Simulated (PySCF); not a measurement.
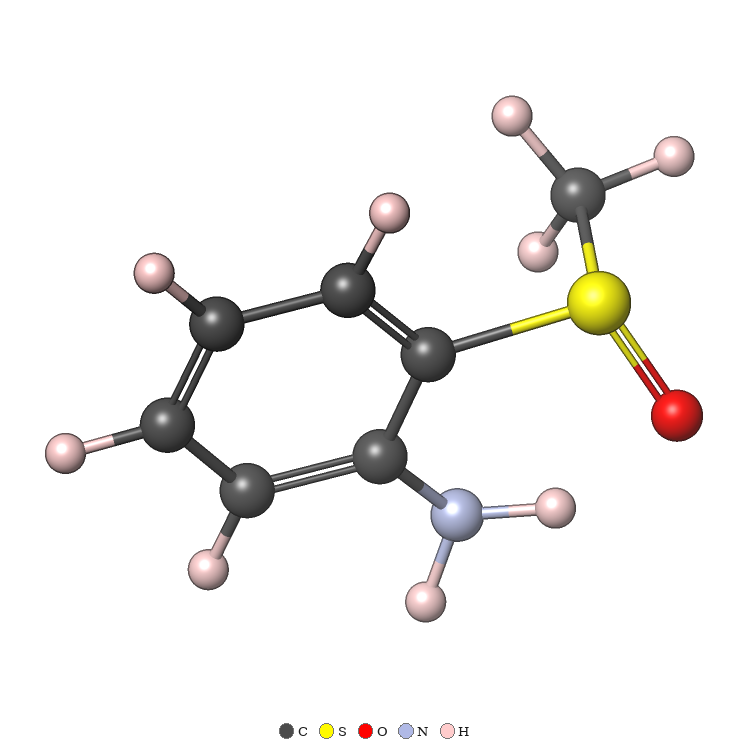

A ball-and-stick model of a molecule. Multiple sticks mark multiple bonds (one Kekulé form).

The geometry was computed by an optimisation with GFN2-xTB. No frequency run is at hand to confirm it as a minimum.

Description:

The molecule is C7H9NOS. SMILES: `C[S@](=O)c1ccccc1N`. Independent rings (smallest set): 1 of 6 members, 1 of them aromatic. Among its groups: sulfoxide. The point group is C1. Coordination, clear cases only: 1 C tetrahedral; 1 S trigonal pyramidal; 6 C trigonal planar.

The parts below concern this one geometry. Atoms keep their numbers from picture to picture.

### Geometry

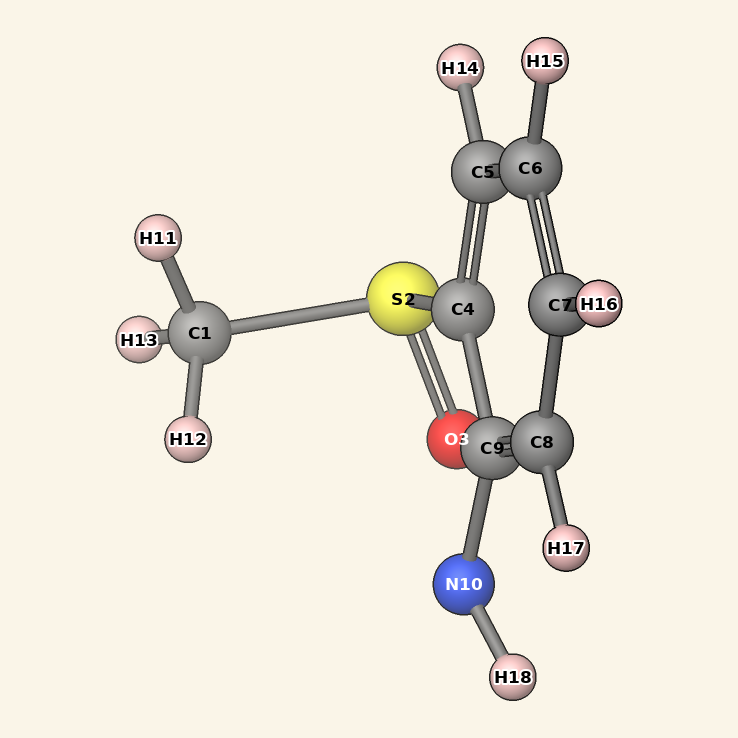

S2 lies behind C4. The molecule seen a little off the C4–S2 bond, C4 in front. Depth is shown by fading: the farther an atom, the more it takes the colour of the background. No frequency run is at hand to confirm it as a minimum.

What is the torsion angle C5–C4–S2–O3? The sign is positive where the front bond must turn clockwise to cover the back bond.

Answer. 154°, antiperiplanar (anti).

### NMR shielding

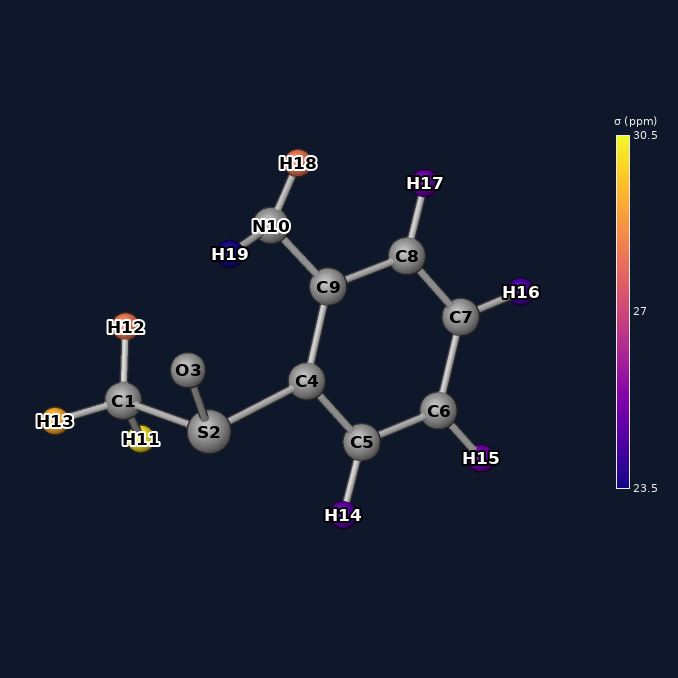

Atoms are coloured by their isotropic NMR shieldings (H only, the others grey). No frequency run is at hand to confirm it as a minimum. Level of theory: GIAO PBE0/pcSseg-1 NMR shielding, non-relativistic, gas phase (PySCF 2.14.0).

Which H atom is the most shielded (lowest chemical shift)?

Answer. H11 (30.12 ppm).

Which H atom is the least shielded (highest chemical shift)?

Answer. H19 (23.58 ppm).

How wide is the range of H shifts?

Answer. 6.54 ppm.

List the isotropic NMR shieldings of the H atoms.

| atom | σ (ppm) |
| --- | --- |
| H11 | 30.12 |
| H12 | 28.15 |
| H13 | 29.26 |
| H14 | 24.73 |
| H15 | 24.93 |
| H16 | 24.27 |
| H17 | 24.93 |
| H18 | 28.15 |
| H19 | 23.58 |

### Quadrupole coupling

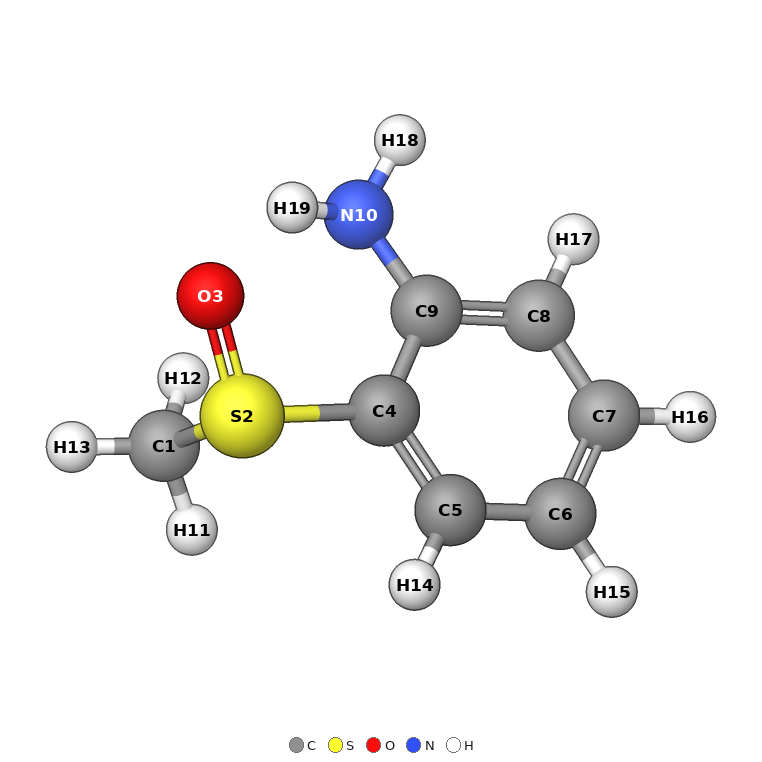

No frequency run is at hand to confirm it as a minimum. Electric field gradients from the ground-state density, PBE0/pcSseg-1 (PySCF 2.14.0), non-relativistic apart from any core potentials.

Give the largest field-gradient component, the quadrupole coupling constant and the asymmetry for 33S at S2 (Q = −67.81 mb), 17O at O3 (Q = −25.6 mb), 14N at N10 (Q = 20.44 mb).

```csv
atom,V_zz (a.u.),e²qQ/h (MHz),η
S2,−2.089,33.3,0.12
O3,1.782,−10.72,0.26
N10,−0.954,−4.58,0.34
```

### Electronic properties

No frequency run is at hand to confirm it as a minimum. Method: PBE0/pcSseg-1, gas phase (PySCF 2.14.0).

Predict the main results.

- dipole moment: 2.44 D
- HOMO energy (Kohn–Sham orbital): −6.13 eV
- LUMO energy (Kohn–Sham orbital): −0.62 eV
- HOMO–LUMO gap: 5.51 eV

### Bond orders

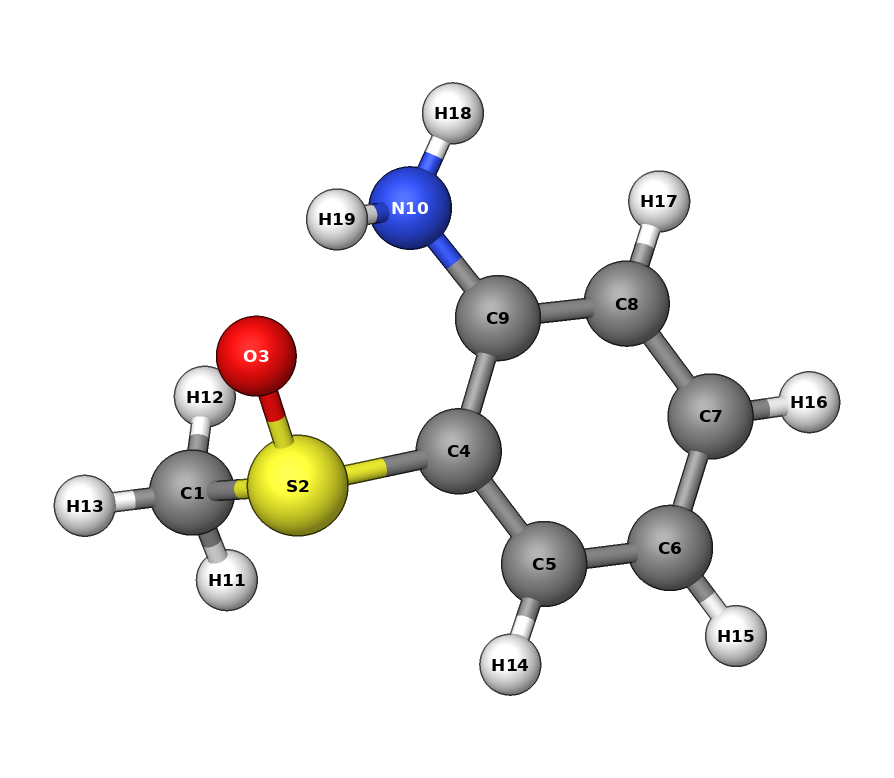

Every bond is drawn as one stick. No frequency run is at hand to confirm it as a minimum. Level of theory: PBE0/pcSseg-1 (PySCF 2.14.0).

List the Mayer bond orders of C1–S2, S2–O3, S2–C4, C4–C5, C4–C9, C5–C6, C6–C7, C7–C8, C8–C9, C9–N10 (bonds between heavy atoms, one of each equivalent set).

```csv
bond,Mayer order,length (Å)
C1–S2,0.89,1.849
S2–O3,1.46,1.476
S2–C4,0.95,1.815
C4–C5,1.40,1.383
C4–C9,1.25,1.400
C5–C6,1.45,1.382
C6–C7,1.41,1.389
C7–C8,1.49,1.378
C8–C9,1.34,1.402
C9–N10,1.24,1.368
```

Timing: the PBE0/pcSseg-1 NMR shielding run behind this (19 atoms in its input) needed 48 s of wall time on one thread (processor not recorded).
